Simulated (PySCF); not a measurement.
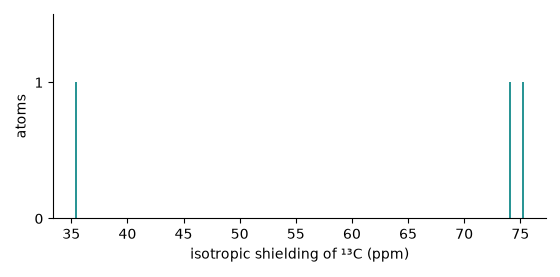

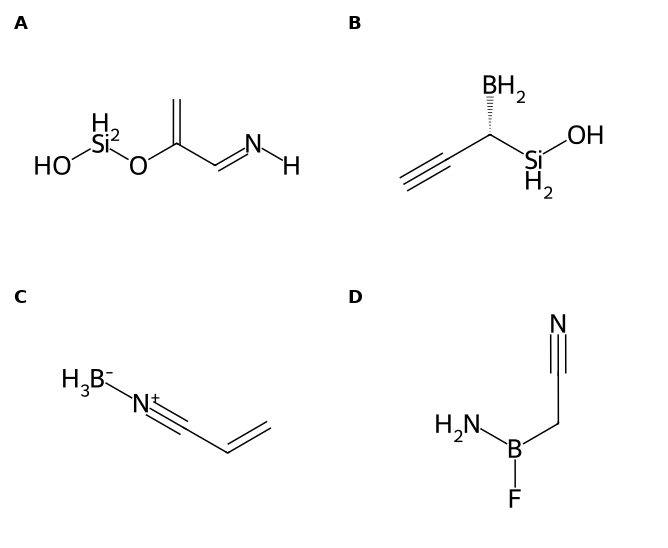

The sticks are computed shieldings of one of the molecules, for one fixed geometry (GFN2-xTB) with near-equal lines merged to their mean. Low shielding means a high chemical shift. Method: GIAO PBE0/pcSseg-1 NMR shielding, non-relativistic, gas phase (PySCF 2.14.0).

**Match the spectrum to a structure.**

C, `[BH3-][N+]#CC=C`. Its 3 C atoms give lines at 35.4, 74.1, 75.3 ppm.

The geometry is semi-empirical. Around B, Si such bond lengths and angles can be off by a tenth of an ångström or more and by several degrees, and values that hang on the shape move with them.

Run times: 4 timed runs behind this (PBE0/pcSseg-1 NMR shielding; inputs of 10 to 14 atoms) took 17 to 46 s of wall time each, on one thread of Arm Neoverse N1. The hosts were shared, so the times are rough.
